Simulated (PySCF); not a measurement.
# One shape, several levels: Si2H4ClF (SMILES F[SiH]([SiH3])Cl)

Wanted: a comparison of 4 runs (B3LYP/6-31G*, PBE0/def2-SVP, PBE0/pcseg-1, PBE0/6-31+G*) of Si2H4ClF. 

The results are computed with PySCF 2.14.0.

1 further run of the same task is left out (set aside as unsound or not needed).

### Step 1. The system as given

The species is Si2H4ClF (8 atoms), meant as a singlet with charge 0. SMILES: `F[SiH]([SiH3])Cl`. The coordinates come from a PBE0-D4/def2-TZVP relaxation.

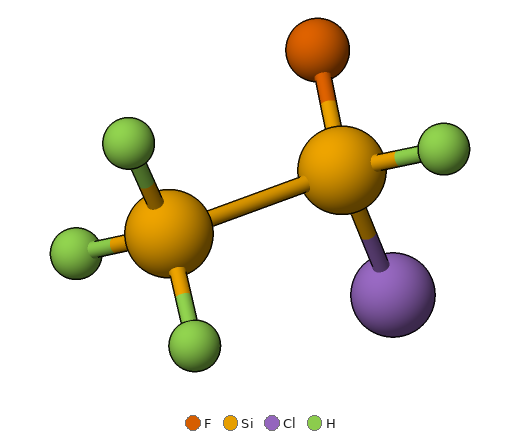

The structure, seen from a chosen angle (fluorine orange, silicon amber, chlorine purple, hydrogen green).

### Step 2. Energy and gradient at B3LYP/6-31G(d) (Cartesian functions) (run 1)

Contents of mol.xyz:

```xyz
8
ClFH4Si2
F     -1.329000     1.796800     0.161200
Si    -0.382900     0.812800    -0.667700
Si     0.539000    -0.793000     0.761300
Cl    -1.534100    -0.130100    -2.075900
H      0.596600     1.655400    -1.392300
H      1.355700    -0.131100     1.812300
H      1.403500    -1.693800    -0.044400
H     -0.556600    -1.574100     1.389600
```

Contents of input.py:

```python
import pyscf.grad
from pyscf import gto, dft

system = gto.M(
    atom='mol.xyz',
    verbose=3,
    cart=True,
    max_memory=1860,
    basis='6-31g*',
)

mf = dft.RKS(system)
mf.xc = 'b3lyp'
mf.conv_tol = 1e-10
mf.grids.level = 5
mf.kernel()
if not mf.converged:
    mf = mf.newton().run(mf.mo_coeff, mf.mo_occ)

e_final = mf.e_tot
print('E(%s) = %.9f' % ('B3LYP', e_final))
grad = mf.Gradients().kernel()
mf.analyze()
```

The run is started by

```bash
$ OMP_NUM_THREADS=1 python input.py
```

What it wrote:

```text
converged SCF energy = -1141.53275849649
[... 19 lines left out ...]
MO #10  energy= -5.29335160906268  occ= 2
[... 13 lines left out ...]
MO #24  energy= -0.385772198698565 occ= 2
[... 13 lines left out ...]
MO #38  energy= 0.20474994141223   occ= 0
[... 13 lines left out ...]
MO #52  energy= 0.640057148530995  occ= 0
[... 13 lines left out ...]
MO #66  energy= 1.13935431495981   occ= 0
[... 13 lines left out ...]
MO #80  energy= 4.29165425658105   occ= 0
[... 9 lines left out ...]
Dipole moment(X, Y, Z, Debye):  1.65413, -0.33278,  0.67245
```

It took 52 s on 1 thread of Intel Xeon at 2.50GHz (Skylake/Cascade Lake), shared host; peak memory 0.79 GiB.

### Step 3. Energy and forces at PBE0/def2-SVP (run 2)

Contents of input.py:

```python
from pyscf import gto, dft

system = gto.M(
    atom='''
F       -1.329000       1.796800       0.161200
Si      -0.382900       0.812800      -0.667700
Si       0.539000      -0.793000       0.761300
Cl      -1.534100      -0.130100      -2.075900
H        0.596600       1.655400      -1.392300
H        1.355700      -0.131100       1.812300
H        1.403500      -1.693800      -0.044400
H       -0.556600      -1.574100       1.389600
''',
    max_memory=1860,
    basis='def2-svp',
    spin=0,
    verbose=3,
    charge=0,
)

mf = dft.RKS(system)
mf.xc = 'pbe0'
mf.conv_tol = 1e-10
mf.grids.level = 5
mf.kernel()
if not mf.converged:
    mf = mf.newton().run(mf.mo_coeff, mf.mo_occ)

energy = mf.e_tot
print('Final energy', energy)
grad = mf.nuc_grad_method().kernel()
mf.analyze()
```

The run is started by

```bash
$ OMP_NUM_THREADS=1 python input.py
```

What it wrote:

```text
converged SCF energy = -1140.62830423204
[... 22 lines left out ...]
MO #13  energy= -3.73865123096254  occ= 2
[... 14 lines left out ...]
MO #28  energy= -0.35027093032833  occ= 2
[... 14 lines left out ...]
MO #43  energy= 0.357880422048868  occ= 0
[... 14 lines left out ...]
MO #58  energy= 0.81624432011118   occ= 0
[... 14 lines left out ...]
MO #73  energy= 1.49851271760221   occ= 0
[... 14 lines left out ...]
MO #88  energy= 3.54057406189748   occ= 0
[... 9 lines left out ...]
Dipole moment(X, Y, Z, Debye):  1.46335, -0.47868,  0.41392
```

It took 48 s on 1 thread of Intel Xeon at 2.50GHz (Skylake/Cascade Lake), shared host; peak memory 0.86 GiB.

Run 3 isn't shown in full; the table further down has it.

### Step 4. Energy and forces at PBE0/6-31+G(d) (spherical functions) (run 4)

Contents of calc.py:

```python
import pyscf.grad
from pyscf import gto, dft

mol = gto.Mole()
mol.atom = '''
F       -1.329000       1.796800       0.161200
Si      -0.382900       0.812800      -0.667700
Si       0.539000      -0.793000       0.761300
Cl      -1.534100      -0.130100      -2.075900
H        0.596600       1.655400      -1.392300
H        1.355700      -0.131100       1.812300
H        1.403500      -1.693800      -0.044400
H       -0.556600      -1.574100       1.389600
'''
mol.verbose = 3
mol.basis = '6-31+g*'
mol.charge = 0
mol.max_memory = 1860
mol.build()

calc0 = dft.RKS(mol)
calc0.xc = 'pbe0'
calc0.grids.level = 5
calc0.conv_tol = 1e-10
calc0.kernel()
if not calc0.converged:
    calc0 = calc0.newton().run(calc0.mo_coeff, calc0.mo_occ)

etot = calc0.e_tot
print('Final energy', etot)
grad = calc0.Gradients().kernel()
calc0.analyze()
```

The run is started by

```bash
$ OMP_NUM_THREADS=1 python calc.py
```

What it wrote:

```text
converged SCF energy = -1140.98876041812
[... 21 lines left out ...]
MO #12  energy= -3.74170656670375  occ= 2
[... 15 lines left out ...]
MO #28  energy= -0.356134085647751 occ= 2
[... 15 lines left out ...]
MO #44  energy= 0.112719638696824  occ= 0
[... 15 lines left out ...]
MO #60  energy= 0.512203035312813  occ= 0
[... 15 lines left out ...]
MO #76  energy= 0.943344586300127  occ= 0
[... 15 lines left out ...]
MO #92  energy= 2.84127027486662   occ= 0
[... 9 lines left out ...]
Dipole moment(X, Y, Z, Debye):  1.76546, -0.51852,  0.59099
```

Run time: 76 s. Hardware: 1 thread of Intel Xeon at 2.50GHz (Skylake/Cascade Lake), shared host; peak memory 0.9 GiB.

### Step 5. The series

```
run                               level  Cartesian functions   energy (Eh)  dipole moment (D)  HOMO energy (eV)  LUMO energy (eV)  wall time
  1  B3LYP/6-31G* (Cartesian functions)                  yes  -1141.532758               1.82             -8.12             -0.44       52 s
  2                       PBE0/def2-SVP                   no  -1140.628304               1.59             -8.35             -0.30       48 s
  3                        PBE0/pcseg-1                   no  -1140.972312               2.03             -8.54             -0.46       72 s
  4  PBE0/6-31+G* (spherical functions)                   no  -1140.988760               1.93             -8.51             -0.60       76 s
```

### Step 6. Summary of results

| quantity | value |
| --- | --- |
| run 4: total energy | -1140.98876 Eh |
| run 4: dipole moment | 1.93 D |
| run 4: HOMO energy | -8.51 eV |
| run 4: LUMO energy | -0.60 eV |
| run 4: HOMO–LUMO gap | 7.90 eV |
| run 4: largest force on an atom | 0.897 eV/Å |

In words: The dipole moment (its size) runs from 1.59 D (PBE0/def2-SVP) to 2.03 D (PBE0/pcseg-1). The HOMO–LUMO gap runs from 7.68 eV (B3LYP/6-31G*) to 8.08 eV (PBE0/pcseg-1). The two ends differ in method and basis. Totals of different functionals can't be ranked against each other. All runs together took 4.1 min, the longest 76 s.
